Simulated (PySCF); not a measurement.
C3H2BrFO2

```xyz
9

O    -1.6617   -1.5192   -0.2709
C    -0.9953   -0.5190   -0.3126
O    -1.5125    0.7102   -0.2756
C     0.4797   -0.5419   -0.4091
C     1.2667    0.5283   -0.4596
F     0.8542    1.7788   -0.4321
Br    3.1433    0.4250   -0.5827
H    -2.4796    0.6702   -0.2126
H     0.9188   -1.5263   -0.4388
```

Geometry: GFN2-xTB.

Theory: CAM-B3LYP/def2-SVPD, SCF density, gas phase in PySCF.

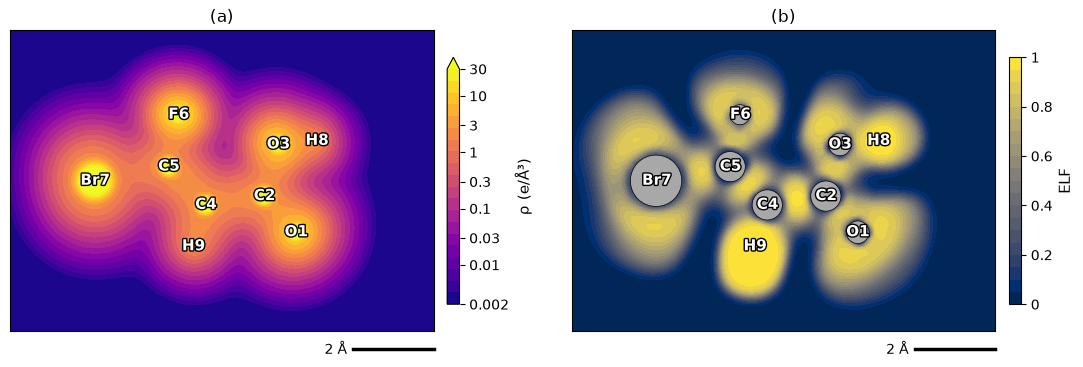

Figure 1. (a) total electron density; (b) electron localisation function on the molecular plane. Grey discs cover the atomic cores in the ELF map.

### What does the map show?

The section cuts through O, C, F, Br and H sites.
C–O (1.20 Å): the density is about 3.4 e/Å³ at the midpoint; the ELF peaks at about 0.85 between the atoms (a short, multiple covalent bond).
C–F (1.32 Å): the density is about 2.5 e/Å³ at the midpoint; the ELF peaks at about 0.85 between the atoms, as expected for a shared but strongly polarised pair.
C–C (1.33 Å): the density is about 2.3 e/Å³ at the midpoint; the ELF peaks at about 0.95 between the atoms: a multiple bond.
C–Br (1.88 Å): ρ is about 1.2 e/Å³ halfway; the ELF peaks at about 0.90 between the atoms (localised, covalent bonding).
O–H (0.97 Å): ρ at the midpoint is about 3.7 e/Å³; the ELF climbs to about 1 towards the hydrogen, as it does in any bond to H (a covalent bond by its length).
The ELF also peaks beside O1, Br7 and F6, away from the bonds: lone-pair regions.

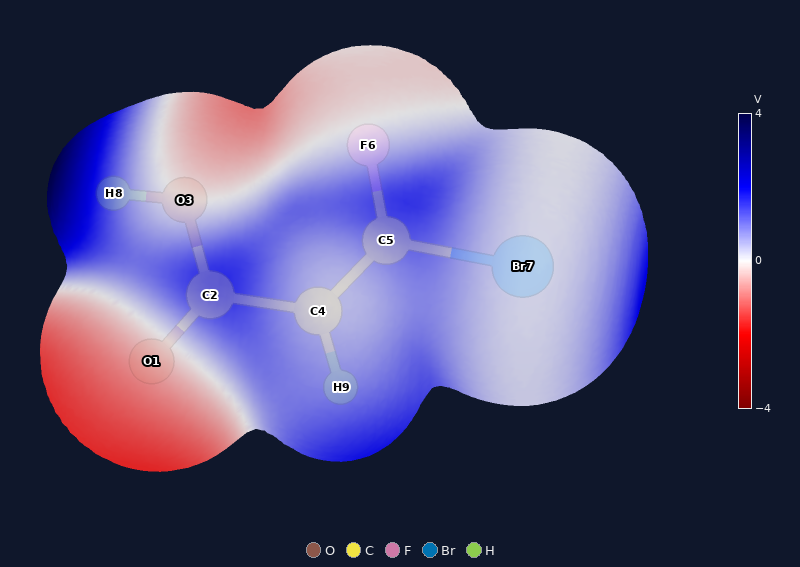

Figure 2. The molecular electrostatic potential painted on the density surface at 0.004 e/bohr³, seen at a tilt; the colour scale runs from red (negative) to blue (positive).

### Which sites attract a positive test charge, and which a negative one?

A positive charge is drawn to the negative regions and a negative charge to the positive ones. The most negative region (about −1.7 V, or −39 kcal/mol for a unit charge) lies over O1, the most positive (about +3.8 V, or +88 kcal/mol for a unit charge) over H8. Br7 shows a σ-hole: about +2.1 V, or +48 kcal/mol for a unit charge at the tip opposite its bond, against about +0.2 V on its flanks. O1 is a likely acceptor of a hydrogen bond.

### How polar is the molecule by this calculation?

Its dipole moment is 1.17 D.

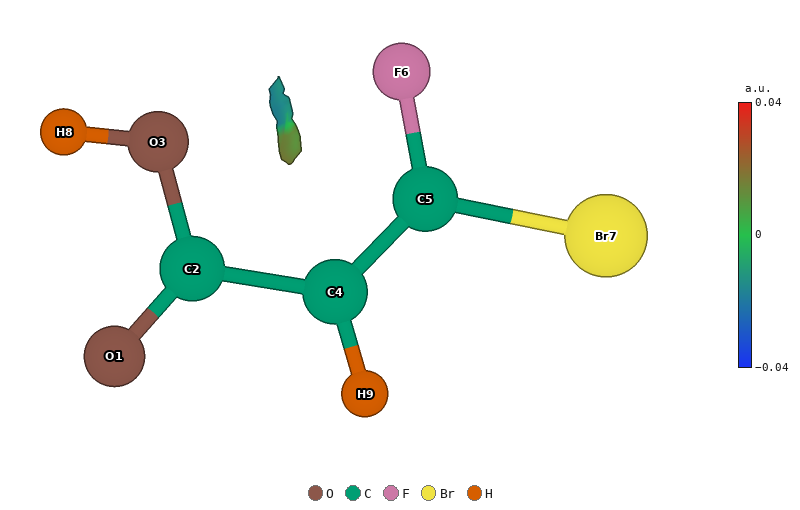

Figure 3. Non-covalent interaction (NCI) plot: the surface where the reduced density gradient is 0.5, for densities under 0.05 a.u., coloured by sign(λ₂)ρ; seen across its widest extent.

### Which non-covalent interactions does the plot reveal?

Between O3 and C2 on one side and F6 and C5 on the other: a weak contact, attractive (blue-green) on one side and crowded (olive to red) on the other.

The TDDFT CAM-B3LYP/def2-SVPD run behind this (9 atoms in its input) took 64 s of wall time on one thread of Arm Neoverse N1, with a peak memory of 0.77 GiB. The host was shared, so the time is rough.
